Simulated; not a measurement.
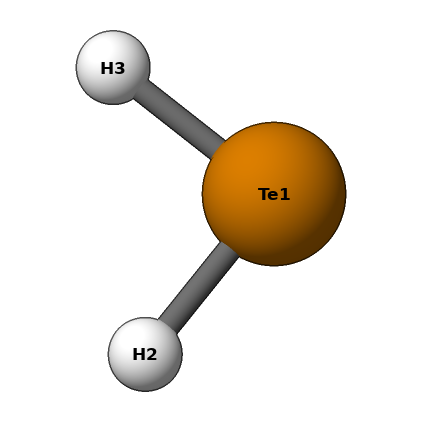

The questions are on Mulliken charges. The computed structure is the end point of a PBE0-D4/def2-TZVP optimisation. No frequency run is at hand to confirm it as a minimum. Level of theory: RKS PBE0-D4/def2-TZVP, core potentials on Te.

List the Mulliken charges.

```csv
atom,value (e)
Te1,−0.16
H2,0.08
H3,0.08
```

Mulliken values depend strongly on the basis set and can even reverse the polarity of a bond.

Timing: the PBE0-D4/def2-TZVP relaxation behind this (3 atoms in its input) took 1.3 s on 4 threads of Arm Neoverse V1. The host was shared, so the time is rough. The program was a development build.
